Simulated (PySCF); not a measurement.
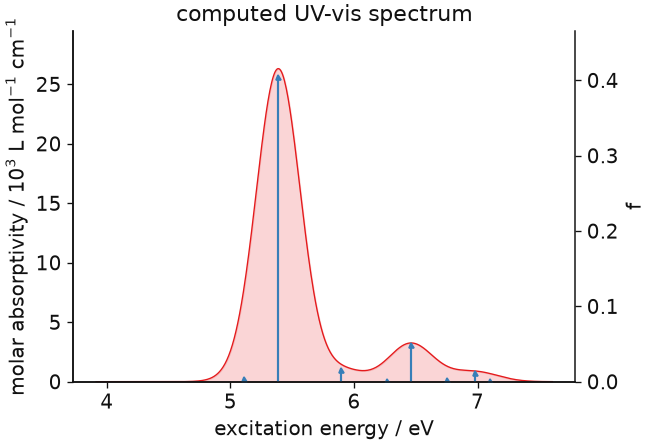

Vertical TDDFT excitations, ωB97X-D/def2-SVPD with PySCF, at a GFN2-xTB geometry (no frequency check), gas phase. Only the first 8 singlet excitations are included; each is broadened by a Gaussian of 1/e half-width 0.25 eV. Sticks give oscillator strengths (right axis).

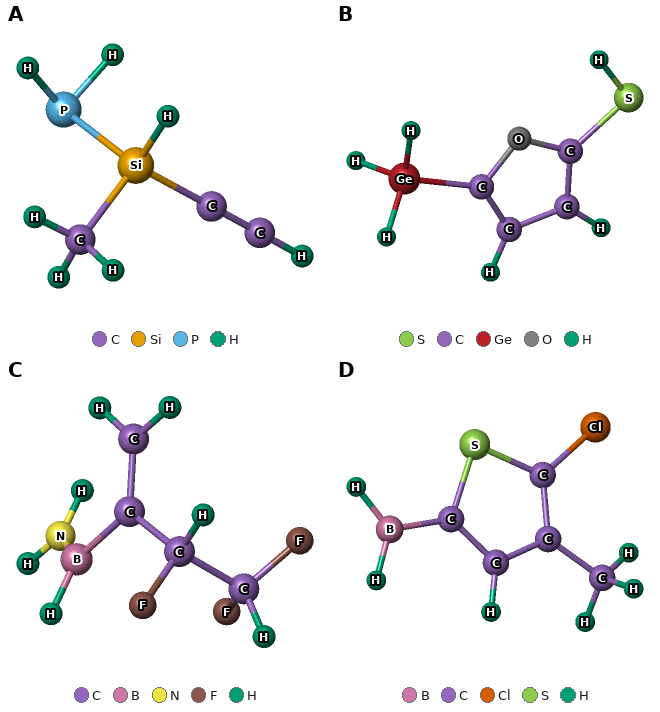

**Whose absorption spectrum is this? Choose among the lettered structures.**

Structure B, C₄H₆GeOS, SMILES Sc1cc[c]([GeH3])o1, singlet. Its lowest singlet lies at 5.11 eV (f = 0.004) and the brightest of those computed is S2 at 5.39 eV (230 nm), f = 0.405, mainly HOMO → LUMO (94 %).

Known limits of this run: the tight-binding geometry is rougher than a DFT one and adds to the error; core orbitals are frozen in the response.

Timing: 4 timed runs behind this (TDDFT wB97X-D/def2-SVPD; inputs of 12 to 16 atoms) took 22 to 88 s of wall time each, on one thread of Arm Neoverse V1 or Intel Xeon Platinum 8488C. The hosts were shared with other jobs.
